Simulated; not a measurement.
# Heat capacity of CdF₂ from its phonons

A single layer of CdF₂ with a hexagonal cell, 2.0 Å from its lowest to its highest nuclei; a = 3.553 Å in the plane. The phonons behind the curve were computed with PBE from force constants that density-functional perturbation theory gave on 6 × 6 × 1 wavevectors.

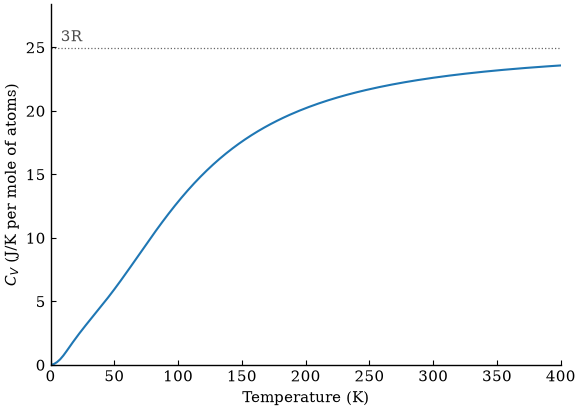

At 300 K the heat capacity is 22.6 J/K per mole of atoms, 91 % of the classical 3R = 24.9. Half of 3R is reached at 97 K and 90 % at 289 K. The highest phonon frequency is 361 cm⁻¹, which corresponds to 520 K: far below that temperature the stiffest modes are hardly excited. All of this is harmonic, at constant volume.

Run time: 5.8 min on 8 threads of Arm Neoverse V1, shared host (DFPT phonons, PBE, CdF2, 3 atoms, k-mesh 12×12×1, cutoff 420 eV, q-mesh 6×6×1).
